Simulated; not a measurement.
C2H9AlOS: several calculations on one system

### Relaxation

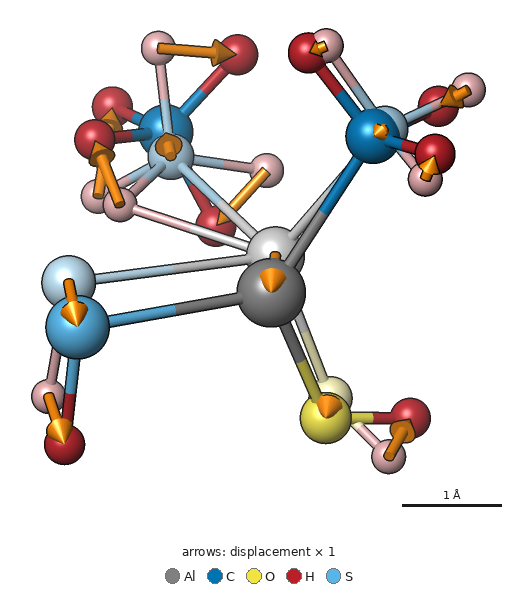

A relaxation of C₂H₉AlOS (started from a transition state, displaced along its imaginary mode). The starting structure is drawn faded, the final one solid; orange arrows show the displacements, at their true length. The two geometries are superimposed by the best rigid fit.

A ball-and-stick model, seen from a free direction.

Method: RKS PBE0-D4/def2-TZVP. (force threshold 0.005 eV/Å; at most 200 steps)

Atoms of which element are displaced furthest, and by how much?

Answer. Hydrogen: up to 1.09 Å, against 0.72 Å for aluminium.

What happened in the run?

Answer. The atom that moves furthest after the best rigid fit is an H atom (1.09 Å). Largest moves by element: H 1.09 Å, Al 0.72 Å, S 0.71 Å, C 0.43 Å, O 0.42 Å. Among the contacts that change: H–S 1.886 → 3.282 Å, Al–H 1.779 → 2.951 Å, Al–C 2.188 → 3.237 Å, Al–H 2.338 → 2.873 Å. Bonds break, among them: Al–C (2.19 → 3.24 Å), Al–H (1.78 → 2.95 Å). Among the angles between lasting bonds that change: H–C–H 135.1° → 110.1°, H–C–H 93.0° → 108.6°, C–Al–S 112.5° → 120.7°. Over 26 accepted moves (29 points after the start) the energy falls by 107.1 kJ/mol. The largest force component goes from 1.1 to 0.0023 eV/Å. The line search rejected the trial steps at points 5, 11, 17 of the run, counted from 0.

### Relaxation

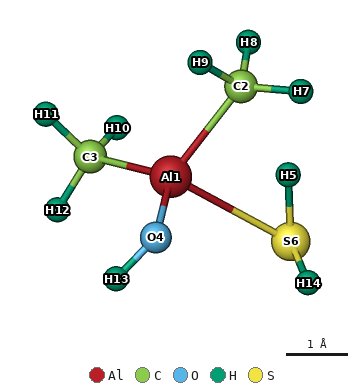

C₂H₉AlOS (started from a transition state, displaced along its imaginary mode), before the relaxation. The picture is a ball-and-stick view, seen at a tilt.

The calculation used RKS PBE0-D4/def2-TZVP.

Input
```yaml
crystal:
  periodic: [false, false, false]
  atoms:
    - {symbol: Al, position_ang: [-0.394812, 0.092767, -0.101106]}
    - {symbol: C, position_ang: [1.104146, 1.125397, 0.607385]}
    - {symbol: C, position_ang: [-0.150624, -0.702818, -1.874925]}
    - {symbol: O, position_ang: [-1.879860, 0.723699, 0.489131]}
    - {symbol: H, position_ang: [0.748639, -0.608476, 1.406913]}
    - {symbol: S, position_ang: [0.177027, -1.731661, 1.575817]}
    - {symbol: H, position_ang: [1.266172, 1.381415, 1.689592]}
    - {symbol: H, position_ang: [2.064859, 0.848978, 0.200604]}
    - {symbol: H, position_ang: [0.775762, 2.067840, 0.152283]}
    - {symbol: H, position_ang: [0.800446, -1.237184, -1.952070]}
    - {symbol: H, position_ang: [-0.113775, 0.114984, -2.603704]}
    - {symbol: H, position_ang: [-0.941791, -1.385584, -2.191111]}
    - {symbol: H, position_ang: [-2.748202, 0.511913, 0.157144]}
    - {symbol: H, position_ang: [-0.707887, -1.201268, 2.444046]}
basis:
  gaussian: {orbitals: def2-TZVP}
hamiltonian: {xc: pbe0, dispersion: d4}
relax: {f_tol: 0.005, max_steps: 200}
```

Command:
```bash
dft run in.yaml --threads 8 --pin off --events-out ev --progress --plain --max-ram 19148MiB
```

Question: What does the optimiser find from here?

Answer: Over 31 accepted moves (35 points after the start) the energy falls by 14.9 kcal/mol. Largest force component: 3.1 eV/Å at the start, 0.0035 eV/Å at the end. The line search rejected the trial steps at points 8, 23, 24, 26 of the run, counted from 0. The forces were under the threshold at step 25 (counted from 0), but the run went on from there. The atom that moves furthest after the best rigid fit is H5 (1.23 Å). By element the largest moves are H 1.23 Å, S 0.33 Å, C 0.26 Å, Al 0.19 Å, O 0.09 Å. Near-neighbour distances that change, for instance: Al1–S6 2.543 → 2.626 Å, H5–S6 1.272 → 1.344 Å, C2–H7 1.124 → 1.094 Å, C2–H8 1.079 → 1.095 Å. Bond angles that change, for instance: Al1–S6–H5 51.7° → 100.8°, Al1–C2–H9 94.2° → 110.6°, Al1–C2–H7 125.5° → 112.3°. Among other motions, torsion angles change about Al1–S6 by about 30°.

History of the run:

| step | E − E(0), kcal/mol | largest force component, eV/Å | note |
| --- | --- | --- | --- |
| 0 | 0.00 | 3.1177 |  |
| 1 | -8.63 | 0.3883 |  |
| 2 | -10.73 | 0.7506 |  |
| 3 | -12.51 | 0.6163 |  |
| 4 | -13.57 | 0.4248 |  |
| 5 | -14.18 | 0.5203 |  |
| 6 | -14.45 | 0.3393 |  |
| 7 | -14.65 | 0.2460 |  |
| 8 | -14.50 | 0.6873 | rejected |
| 9 | -14.78 | 0.0528 |  |
| 10 | -14.80 | 0.0259 |  |
| 11 | -14.82 | 0.0257 |  |
| 13 | -14.83 | 0.0165 |  |
| 14 | -14.83 | 0.0511 |  |
| 15 | -14.83 | 0.0717 |  |
| 17 | -14.84 | 0.0892 |  |
| 18 | -14.86 | 0.0710 |  |
| 19 | -14.86 | 0.1496 |  |
| 21 | -14.88 | 0.0194 |  |
| 22 | -14.88 | 0.0220 |  |
| 23 | -14.88 | 0.1330 | rejected |
| 24 | -14.84 | 0.2350 | rejected |
| 26 | -14.88 | 0.0980 | rejected |
| 27 | -14.89 | 0.0148 |  |
| 28 | -14.89 | 0.0504 |  |
| 30 | -14.89 | 0.0128 |  |
| 31 | -14.90 | 0.0071 |  |
| 32 | -14.90 | 0.0135 |  |
| 34 | -14.90 | 0.0042 |  |
| 35 | -14.90 | 0.0035 |  |

The structure at the end:

```xyz
14

Al   -0.3650    0.2730   -0.1626
C     1.0840    1.3815    0.5531
C    -0.2127   -0.6430   -1.8917
O    -1.9313    0.6530    0.4561
H     1.1698   -1.7030    1.7766
S    -0.1367   -1.7707    1.4699
H     0.9233    1.6468    1.6026
H     2.0630    0.8969    0.4751
H     1.1570    2.3241   -0.0008
H     0.7627   -1.1257   -2.0144
H    -0.3162    0.0649   -2.7215
H    -0.9782   -1.4128   -2.0321
H    -2.7259    0.4017   -0.0106
H    -0.4937   -0.9867    2.5001
```

After the run, drawn alike:

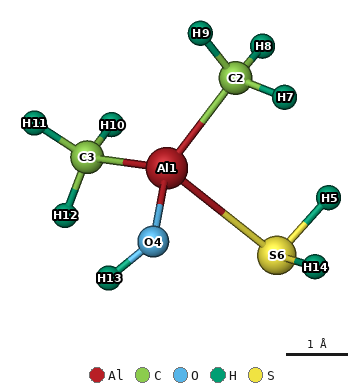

### Reaction

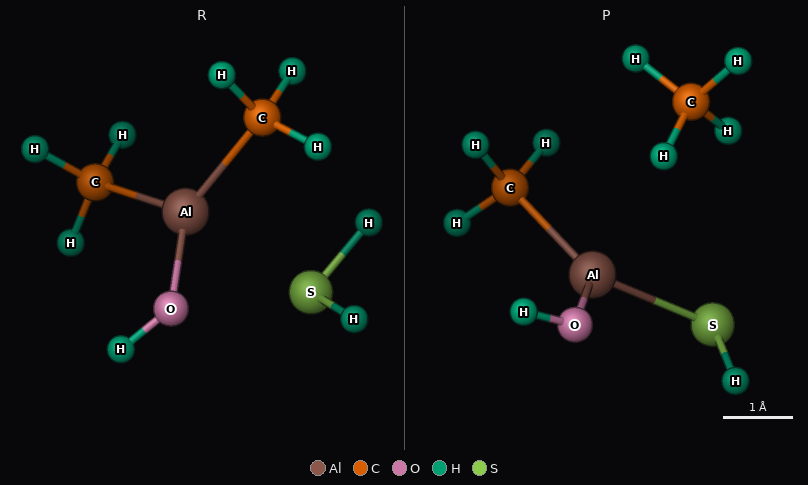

Reactant (R) and product (P) of one elementary step of C2H9AlOS. Style: ball-and-stick. Shown at a tilt.

Stationary points at PBE0-D4/def2-TZVP, single-point energies with CCSD(T)/CBS, PBE-D4, r2SCAN-D4, wB97M-V, PBE-QIDH, BHLYP-D4 (def2-TZVPP where no basis is named). The energies are electronic, without zero-point or thermal terms, and both ends are the minima reached downhill from the saddle, with any fragments still in contact. CCSD(T)/CBS stands for a frozen-core estimate: MP2 correlation extrapolated from def2-TZVPP and def2-QZVPP, CCSD(T) minus MP2 from the smaller set.

**What is the transition state like, and how high is the barrier?**

Counted by bonded pieces, R holds C₂H₇AlO + H₂S and P holds CH₄ + CH₅AlOS. From R over the saddle to P, bonds form: Al–S (2.63 → 2.43 → 2.19 Å), C–H (3.32 → 1.57 → 1.09 Å). Bonds break: Al–C (1.96 → 2.07 → 3.24 Å), H–S (1.34 → 1.58 → 3.28 Å). The saddle has one imaginary mode, 970i cm⁻¹. With CCSD(T)/CBS the barrier is 18.3 kcal/mol from R and 40.4 kcal/mol from P, and P lies 22.0 kcal/mol below R.

| level | barrier from R (kcal/mol) | barrier from P (kcal/mol) | P less R (kcal/mol) |
| --- | --- | --- | --- |
| CCSD(T)/CBS | 18.3 | 40.4 | −22.0 |
| PBE-D4 | 11.0 | 32.0 | −21.0 |
| r2SCAN-D4 | 12.2 | 34.2 | −22.0 |
| wB97M-V | 18.5 | 39.8 | −21.3 |
| PBE-QIDH | 16.6 | 38.4 | −21.9 |
| BHLYP-D4 | 20.9 | 43.6 | −22.6 |

Against CCSD(T)/CBS, wB97M-V comes closest on the barrier from R (+0.2 kcal/mol) and PBE-D4 misses most (−7.3 kcal/mol).

The saddle point in the same view, with dashed sticks for the bonds that form or break:

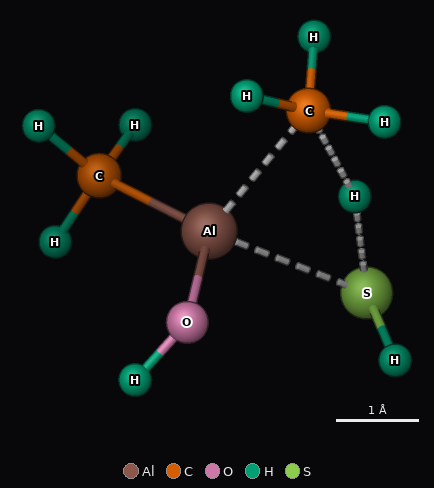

Time and hardware: 20 of the runs behind this (inputs of 14 atoms) took 1.4 s to 1.9 min of wall time each (median 3.7 s), on 8 threads of Arm Neoverse V2. Of these: PBE-D4/def2-TZVPP (3 runs), 1.4 to 1.5 s each; BHLYP-D4/def2-TZVPP (3 runs), 1.9 s each; r2SCAN-D4/def2-TZVPP (3 runs), 2.7 to 3.1 s each; wB97M-V/def2-TZVPP (3 runs), 5.5 to 6 s each; PBE0-D4/def2-TZVP (2 runs), 61 to 74 s each; PBE0-D4/def2-TZVP vibrational analysis (3 runs), 1.9 min each. This isn't a like-for-like benchmark. The hosts were shared with other jobs. The program was a development build.
